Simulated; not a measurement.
Input of the run:

```
crystal:
  lattice:
    - [0.0, 6.14534875, 0.0]
    - [3.99957379, 0.0, 0.0]
    - [1.9997869, 3.07267438, -6.64793211]
  atoms:
    - { symbol: Pd, position: [0.0, 0.0, 0.0] }
    - { symbol: Pd, position: [0.36734, 0.86734, 0.26532] }
    - { symbol: Pd, position: [0.63266, 0.13266, 0.73468] }
    - { symbol: Si, position: [0.68203, 0.5, 0.0] }
    - { symbol: Si, position: [0.31797, 0.5, 0.0] }
    - { symbol: Si, position: [0.21293, 0.21293, 0.57414] }
    - { symbol: Si, position: [0.78707, 0.78707, 0.42586] }
    - { symbol: Li, position: [0.6411, 0.3304, 0.3392] }
    - { symbol: Li, position: [0.0197, 0.3304, 0.3392] }
    - { symbol: Li, position: [0.3589, 0.6696, 0.6608] }
    - { symbol: Li, position: [0.9803, 0.6696, 0.6608] }
  symmetry: { tolerance: 0.0003 }
kpoints:
  mp_grid: { grid: [6, 9, 5], shift: [0, 0, 0] }
  band_path:
    path:
      - [0.0, 0.0, 0.0]
      - [0.0, 0.5, 0.0]
      - [0.5, 0.5, 0.25]
      - [0.5, 0.0, 0.0]
      - [0.0, 0.0, 0.0]
      - [0.5, 0.5, 0.5]
      - [0.5, 0.5, 0.25]
    npoints: 8
magnetization:
  spin_polarized: false
scf:
  occupations: { method: fermi_dirac }
  lower_state_search: "off"
  max_iter: 200
hamiltonian:
  pseudopotentials: { kind: paw }
  xc: pbe
basis:
  ecutwfc: 420
  fft_grid_basis: typed
output:
  forces: true
  stress: true
  eigenvalues: true
  bader: true
  populations: true
  elf: true
  write_potential: true
  volumetric_format: npy
  dos:
    e_range: [-12, 8]
    de: 0.05
    projected: { site_lists: { Li: [Li], Pd: [Pd], Si: [Si] } }
checkpoint:
  read: saved_state
```

What does the calculation give for the electronic structure? The path is Γ–R–W–S–Γ–T–W.

A metal: bands cross the Fermi level along this path. The last band that the electron count would fill rises to 0.57 eV above the Fermi level at Γ, leaving holes there, and the next band dips to 0.46 eV below it at R, holding electrons: an overlap of 1.02 eV. At T the nearest levels lie 0.78 eV below and 0.34 eV above the Fermi level. The density of states at the Fermi level is about 4.8 per eV and cell (mean within 0.25 eV), or 0.43 per atom.

The structure was built from a prototype or by substitution, so it need not be a known phase. The atoms aren't at rest in this cell (largest force 0.8 eV/Å), so the relaxed material can differ.

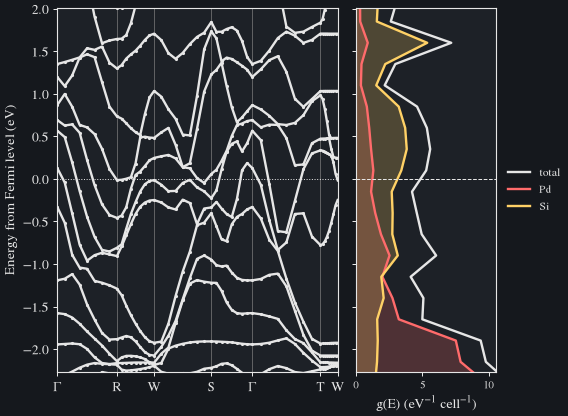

Band structure and density of states. Energies are counted from the Fermi level. The path runs straight from each named point to the next. The partial curves are projected on Löwdin-orthogonalised atomic shells.

Time and hardware: the run behind this (11 atoms in its input) needed 1.7 min of wall time on one thread (processor not recorded). The program was a development build.
